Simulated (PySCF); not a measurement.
# C4H9B: electronic excitations at several levels of theory

Aim: compute the electronic excitations of C4H9B (`BCC(=C)C`) at several levels, and see how far they spread and what each costs.

Computed with PySCF 2.14.0, with density-fitted response routines of our own, on a single molecule in the gas phase. Atoms are numbered from 0 throughout.

### Step 1. The starting structure

14 atoms, charge 0, multiplicity 1; geometry from: GFN2-xTB.

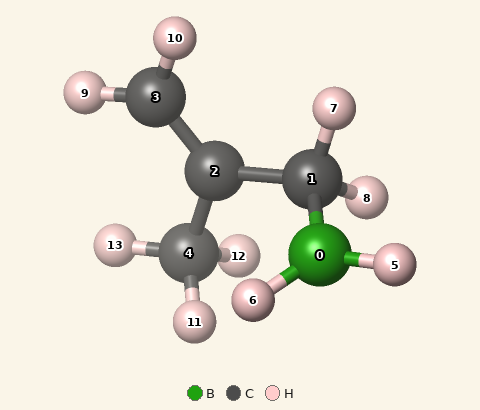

As it starts; boron green, carbon dark grey, hydrogen pink, atoms numbered.

### Step 2. Relaxing the molecule at PBE0-D3(BJ)/def2-SVP

The job: settings as JSON, then the geometry in Å.

```
{"job": {"xc": "PBE0", "basis": "def2-SVP", "d3": "d3bj", "grid": 1, "kind": "geom"}, "charge": 0, "multiplicity": 1}
B      1.644989    -1.047387     0.627922
C      0.720024    -0.560899    -0.545870
C     -0.347127     0.429587    -0.179615
C     -0.256520     1.716513    -0.474237
C     -1.516308    -0.142679     0.563096
H      2.483699    -1.828825     0.394392
H      1.520945    -0.638991     1.716051
H      1.360594    -0.137547    -1.326321
H      0.252109    -1.437075    -1.008548
H     -1.018419     2.422320    -0.188829
H      0.585859     2.121136    -1.010617
H     -1.171149    -0.673159     1.449637
H     -2.047473    -0.859310    -0.064128
H     -2.211901     0.635841     0.864977
```

What it wrote:

```text
step   0  E = -182.28407855  max force = 0.019971
step   1  E = -182.28732341  max force = 0.002815
step   2  E = -182.28736823  max force = 0.001000
step   3  E = -182.28738358  max force = 0.001034
step   4  E = -182.28739940  max force = 0.000864
step   5  E = -182.28741872  max force = 0.001963
step   6  E = -182.28743354  max force = 0.001604
step   7  E = -182.28745069  max force = 0.000464
step   8  E = -182.28746613  max force = 0.000736
step   9  E = -182.28749039  max force = 0.001403
step  10  E = -182.28753040  max force = 0.001568
step  11  E = -182.28755928  max force = 0.000720
step  12  E = -182.28757396  max force = 0.000734
step  13  E = -182.28758204  max force = 0.000784
step  14  E = -182.28758669  max force = 0.000427
optimisation converged
```

Run time: 44 s. Hardware: 1 thread, shared host.

The steps of the relaxation:

```
step  energy from step 0 (eV)  largest force component (eV/Å)
   0                   0.0000                          1.0270
   1                  -0.0883                          0.1448
   2                  -0.0895                          0.0514
   3                  -0.0899                          0.0532
   4                  -0.0904                          0.0444
   5                  -0.0909                          0.1009
   6                  -0.0913                          0.0825
   7                  -0.0918                          0.0239
   8                  -0.0922                          0.0378
   9                  -0.0928                          0.0721
  10                  -0.0939                          0.0806
  11                  -0.0947                          0.0370
  12                  -0.0951                          0.0377
  13                  -0.0953                          0.0403
  14                  -0.0955                          0.0220
```

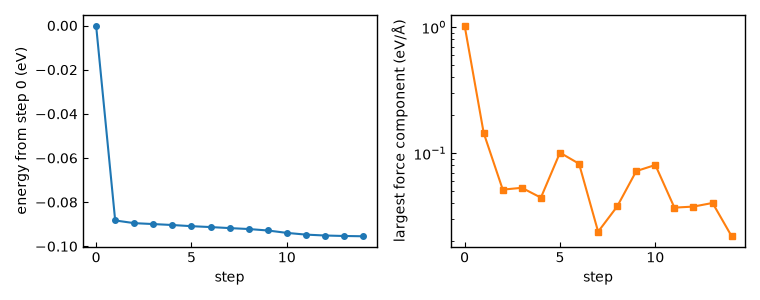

Energy and largest force along the relaxation.

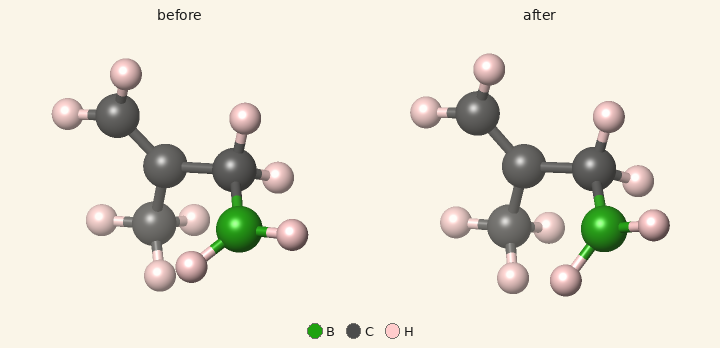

The geometry before (left) and after (right).

Distances of close pairs at the start and the end, largest changes first:

```csv
bond,before (Å),after (Å),change (Å)
B0–H6,1.169,1.211,+0.042
B0–H5,1.170,1.211,+0.041
C1–H8,1.096,1.116,+0.020
C3–H10,1.078,1.094,+0.016
C3–H9,1.077,1.093,+0.016
C2–C3,1.323,1.339,+0.015
C4–H11,1.089,1.103,+0.013
C4–H12,1.090,1.104,+0.013
```

The end geometry stands in the next job.

```
                         at the end point                value
  point group (found at 0.08 Å tolerance)                   C1
rotational constants (GHz, main isotopes)  7.431, 3.850, 2.911
                        dipole moment (D)                 0.67
```

### Step 3. Ultraviolet spectrum: PBE0/aug-cc-pVDZ

The job: settings as JSON, then the geometry in Å.

```
{"job": {"kind": "uv", "xc": "PBE0", "basis": "aug-cc-pVDZ"}, "charge": 0, "multiplicity": 1}
B      1.391079    -1.019460     0.484403
C      0.480040    -0.436988    -0.639950
C     -0.569732     0.559515    -0.239043
C     -0.487451     1.847878    -0.592732
C     -1.697012     0.031663     0.596128
H      2.393215    -1.627649     0.180598
H      1.105891    -0.927639     1.657524
H      1.095329    -0.076119    -1.481710
H      0.003299    -1.364879    -1.036555
H     -1.241188     2.573984    -0.276102
H      0.336013     2.219227    -1.209779
H     -1.316933    -0.458005     1.508161
H     -2.266321    -0.734613     0.041772
H     -2.393184     0.826825     0.896043
```

With the program's defaults for keys left out, this is: TDDFT PBE0/aug-cc-pVDZ, vertical, gas phase, core orbitals frozen in the response.

What it wrote:

```text
coarse grid: 11016 points
cycle   1  E = -182.3770648183  dE =  2.575e-01  |g| = 3.741e-01  |ddm| = 1.271e+01
cycle   2  E = -182.3749590094  dE =  2.106e-03  |g| = 3.895e-01  |ddm| = 2.871e+00
cycle   3  E = -182.4176932430  dE = -4.273e-02  |g| = 2.302e-02  |ddm| = 1.162e+00
cycle   4  E = -182.4178140261  dE = -1.208e-04  |g| = 1.368e-02  |ddm| = 1.427e-01
cycle   5  E = -182.4178649080  dE = -5.088e-05  |g| = 2.375e-03  |ddm| = 3.906e-02
cycle   6  E = -182.4178663117  dE = -1.404e-06  |g| = 4.065e-04  |ddm| = 8.673e-03
final grid: 104392 points
cycle   7  E = -182.4273216518  dE = -3.062e-05  |g| = 7.041e-03  |ddm| = 4.109e-01
cycle   8  E = -182.4273177008  dE =  3.951e-06  |g| = 8.055e-03  |ddm| = 5.945e-02
cycle   9  E = -182.4273355449  dE = -1.784e-05  |g| = 1.179e-03  |ddm| = 2.043e-02
cycle  10  E = -182.4273358915  dE = -3.466e-07  |g| = 2.078e-04  |ddm| = 2.858e-03
cycle  11  E = -182.4273359026  dE = -1.111e-08  |g| = 5.929e-05  |ddm| = 1.098e-03
cycle  12  E = -182.4273359037  dE = -1.027e-09  |g| = 1.638e-05  |ddm| = 2.594e-04
cycle  13  E = -182.4273359037  dE = -6.946e-11  |g| = 3.175e-06  |ddm| = 6.762e-05
converged SCF energy = -182.4273359037

Static polarisability (au): isotropic 67.178, principal 55.499 66.425 79.609

Singlet excitations
state   eV       nm        f      main configurations
  1   4.3419    285.6   0.00120   H->L 0.98
  2   5.7887    214.2   0.00039   H-1->L 0.92
  3   5.8908    210.5   0.02712   H->L+1 0.89
  4   6.3730    194.5   0.12883   H->L+2 0.83
  5   6.4927    191.0   0.00093   H-2->L 0.80, H->L+3 0.11
  6   6.5252    190.0   0.02009   H->L+3 0.72, H-2->L 0.12, H->L+4 0.11
  7   6.6904    185.3   0.04068   H->L+4 0.77, H->L+3 0.11
  8   7.0212    176.6   0.12427   H->L+5 0.84
  9   7.1319    173.8   0.00275   H->L+7 0.91
 10   7.1577    173.2   0.02413   H->L+6 0.88

Triplet excitations (Tamm-Dancoff, eV): 4.1270 4.2135 5.0796 5.8416
```

Run time: 17 s. Hardware: 1 thread, shared host.

The orbitals next to the gap, with their largest atomic shares:

| orbital | eV | atoms |
| --- | --- | --- |
| HOMO−3 | -10.06 | C3 21 %, C4 20 %, C2 16 % |
| HOMO−2 | -9.64 | C1 29 %, B0 26 %, H6 13 % |
| HOMO−1 | -8.96 | B0 30 %, H5 14 %, C1 14 % |
| HOMO | -6.91 | C3 40 %, C2 30 %, C1 8 % |
| LUMO | -1.38 | B0 62 %, C1 14 %, H6 8 % |
| LUMO+1 | -0.09 | H8 15 %, H12 15 %, H7 10 % |
| LUMO+2 | 0.23 | C3 19 %, C2 14 %, H11 12 % |

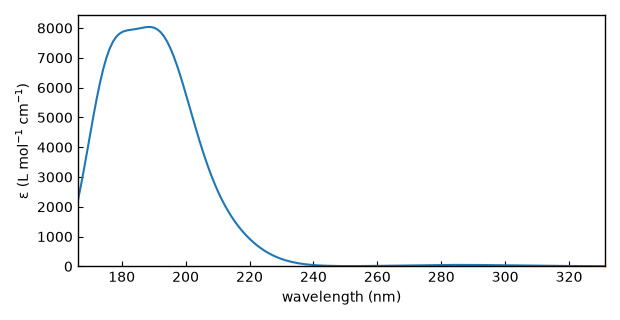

Absorption spectrum: each of the 10 states is a Gaussian band of 0.4 eV half-width at 1/e. Beyond the last state computed it falls off for lack of states.

Ground-state properties from the same run:

```csv
property,computed
dipole moment (D),0.64
polarisability (Å³),9.95
HOMO–LUMO gap (eV),5.53
−ε(HOMO) (eV),6.91
```

### Step 4. TDDFT and polarisability: PBE0/def2-TZVPD

The job, as its differences from that of step 3:

```diff
@@ -1,2 +1,2 @@
-{"job": {"kind": "uv", "xc": "PBE0", "basis": "aug-cc-pVDZ"}, "charge": 0, "multiplicity": 1}
+{"job": {"kind": "uv", "xc": "PBE0", "basis": "def2-TZVPD"}, "charge": 0, "multiplicity": 1}
 B      1.391079    -1.019460     0.484403
```

With the program's defaults for keys left out, this is: TDDFT PBE0/def2-TZVPD, vertical, gas phase, core orbitals frozen in the response.

What it wrote:

```text
coarse grid: 11016 points
cycle   1  E = -182.4401488979  dE =  2.271e-01  |g| = 3.986e-01  |ddm| = 3.947e+00
cycle   2  E = -182.4368732319  dE =  3.276e-03  |g| = 4.186e-01  |ddm| = 1.641e+00
cycle   3  E = -182.4839443754  dE = -4.707e-02  |g| = 2.581e-02  |ddm| = 5.946e-01
cycle   4  E = -182.4840787348  dE = -1.344e-04  |g| = 1.590e-02  |ddm| = 7.081e-02
cycle   5  E = -182.4841435545  dE = -6.482e-05  |g| = 2.928e-03  |ddm| = 2.155e-02
cycle   6  E = -182.4841453011  dE = -1.747e-06  |g| = 9.911e-04  |ddm| = 5.800e-03
final grid: 104392 points
cycle   7  E = -182.4728760990  dE = -6.002e-05  |g| = 6.752e-03  |ddm| = 3.619e-01
cycle   8  E = -182.4728745883  dE =  1.511e-06  |g| = 7.115e-03  |ddm| = 2.275e-02
cycle   9  E = -182.4728877211  dE = -1.313e-05  |g| = 3.447e-04  |ddm| = 9.685e-03
cycle  10  E = -182.4728877466  dE = -2.556e-08  |g| = 1.835e-04  |ddm| = 1.147e-03
cycle  11  E = -182.4728877545  dE = -7.902e-09  |g| = 6.002e-05  |ddm| = 3.268e-04
cycle  12  E = -182.4728877553  dE = -7.284e-10  |g| = 2.300e-05  |ddm| = 1.033e-04
converged SCF energy = -182.4728877553

Static polarisability (au): isotropic 66.844, principal 55.050 66.276 79.207

Singlet excitations
state   eV       nm        f      main configurations
  1   4.3689    283.8   0.00112   H->L 0.98
  2   5.8130    213.3   0.00025   H-1->L 0.92
  3   6.1237    202.5   0.02974   H->L+1 0.80, H->L+2 0.14
  4   6.5175    190.2   0.00148   H-2->L 0.93
  5   6.7091    184.8   0.23497   H->L+2 0.74, H->L+1 0.12
  6   6.9593    178.2   0.01195   H->L+3 0.76, H->L+5 0.09
  7   7.0107    176.8   0.03634   H->L+4 0.79, H->L+3 0.11
  8   7.3774    168.1   0.11629   H->L+5 0.72
  9   7.4030    167.5   0.01951   H-3->L 0.70, H-4->L 0.13
 10   7.7222    160.6   0.00623   H->L+6 0.76, H->L+7 0.12

Triplet excitations (Tamm-Dancoff, eV): 4.1493 4.2132 5.0980 6.0054
```

Run time: 26 s. Hardware: 1 thread, shared host.

Key values: HOMO -6.93 eV, LUMO -1.36 eV; lowest singlet 4.37 eV.

### Step 5. Ultraviolet spectrum: PBE0/6-31+G*

The job, as its differences from that of step 4:

```diff
@@ -1,2 +1,2 @@
-{"job": {"kind": "uv", "xc": "PBE0", "basis": "def2-TZVPD"}, "charge": 0, "multiplicity": 1}
+{"job": {"kind": "uv", "xc": "PBE0", "basis": "6-31+G*"}, "charge": 0, "multiplicity": 1}
 B      1.391079    -1.019460     0.484403
```

Method: TDDFT PBE0/6-31+G*, vertical, gas phase, core orbitals frozen in the response.

What it wrote:

```text
coarse grid: 11016 points
cycle   1  E = -182.4092867897  dE =  2.461e-01  |g| = 3.814e-01  |ddm| = 3.570e+00
cycle   2  E = -182.4077403327  dE =  1.546e-03  |g| = 3.929e-01  |ddm| = 2.180e+00
cycle   3  E = -182.4514363186  dE = -4.370e-02  |g| = 2.159e-02  |ddm| = 1.476e+00
cycle   4  E = -182.4515461246  dE = -1.098e-04  |g| = 1.209e-02  |ddm| = 1.169e-01
cycle   5  E = -182.4515865067  dE = -4.038e-05  |g| = 2.263e-03  |ddm| = 3.740e-02
cycle   6  E = -182.4515877404  dE = -1.234e-06  |g| = 4.470e-04  |ddm| = 4.215e-03
final grid: 104392 points
cycle   7  E = -182.4106980064  dE = -2.271e-05  |g| = 7.056e-03  |ddm| = 8.232e-02
cycle   8  E = -182.4106941956  dE =  3.811e-06  |g| = 8.091e-03  |ddm| = 3.284e-02
cycle   9  E = -182.4107121748  dE = -1.798e-05  |g| = 1.189e-03  |ddm| = 2.252e-02
cycle  10  E = -182.4107125312  dE = -3.563e-07  |g| = 1.726e-04  |ddm| = 2.136e-03
cycle  11  E = -182.4107125391  dE = -7.925e-09  |g| = 4.747e-05  |ddm| = 5.734e-04
cycle  12  E = -182.4107125397  dE = -6.618e-10  |g| = 1.293e-05  |ddm| = 2.015e-04
converged SCF energy = -182.4107125397

Static polarisability (au): isotropic 61.997, principal 50.461 60.398 75.132

Singlet excitations
state   eV       nm        f      main configurations
  1   4.3772    283.3   0.00129   H->L 0.98
  2   5.8849    210.7   0.00046   H-1->L 0.91
  3   6.0667    204.4   0.04162   H->L+1 0.80, H->L+2 0.16
  4   6.5500    189.3   0.00699   H-2->L 0.86
  5   6.5872    188.2   0.18926   H->L+2 0.67, H->L+1 0.13
  6   6.9104    179.4   0.04922   H->L+3 0.73, H->L+5 0.09, H->L+4 0.08
  7   6.9802    177.6   0.02043   H->L+4 0.58, H->L+5 0.19, H->L+3 0.12
  8   7.2865    170.2   0.09299   H->L+5 0.64, H->L+4 0.28
  9   7.4340    166.8   0.00223   H->L+6 0.66, H->L+7 0.23
 10   7.4772    165.8   0.00205   H-3->L 0.78, H-4->L 0.13

Triplet excitations (Tamm-Dancoff, eV): 4.1642 4.2113 5.2230 6.0180
```

Wall time 7.7 s (1 thread, shared host).

Key values: HOMO -6.87 eV, LUMO -1.31 eV; lowest singlet 4.38 eV.

### Step 6. Comparing the runs: electronic excitations

Excitations and ground-state properties, with basis size and wall time:

```
             run  lowest singlet (eV)  brightest (eV)      f  gap (eV)  α (Å³)  μ (D)  functions   time
PBE0/aug-cc-pVDZ                 4.34            6.37  0.129      5.53    9.95   0.64        196   17 s
 PBE0/def2-TZVPD                 4.37            6.71  0.235      5.57    9.91   0.64        266   26 s
    PBE0/6-31+G*                 4.38            6.59  0.189      5.57    9.19   0.66        108  7.7 s
```

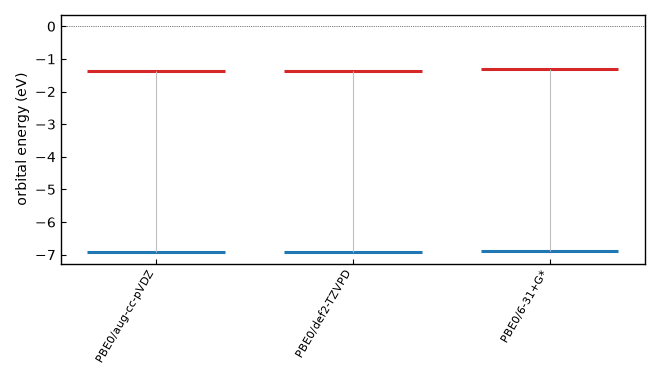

HOMO (blue) and LUMO (red) run by run.

### Step 7. Summary of results

```
                                quantity                        value
                             point group                           C1
    rotational constants (main isotopes)         7.43, 3.85, 2.91 GHz
       lowest singlet (PBE0/aug-cc-pVDZ)  4.34 eV (286 nm), f = 0.001
brightest single state of those computed  state 4, 6.37 eV, f = 0.129
                          lowest triplet                      4.13 eV
             range of the lowest singlet              4.34 to 4.38 eV
```

**Reading.** Single values in the summary come from the first run of each kind that ended normally (PBE0/aug-cc-pVDZ), which need not be the best level. Relaxing lowered the energy by 0.095 eV in 14 steps; the bonded pair that moved most is B0–H6 (with another pair as far), from 1.169 to 1.211 Å. No frequency check was run at this level, so the end point may be a saddle. The lowest singlet, at 4.34 eV, is HOMO→LUMO 0.98 and is weak; of the 10 states computed, the strongest absorption comes from state 4 at 6.37 eV. The lowest triplet lies 0.21 eV below the lowest singlet (triplets in Tamm-Dancoff, singlets in full TDDFT). The lowest singlet runs from 4.34 eV (PBE0/aug-cc-pVDZ) to 4.38 eV (PBE0/6-31+G*), while the orbital gap spans 5.53 to 5.57 eV. The lowest state need not be the same one in every run.
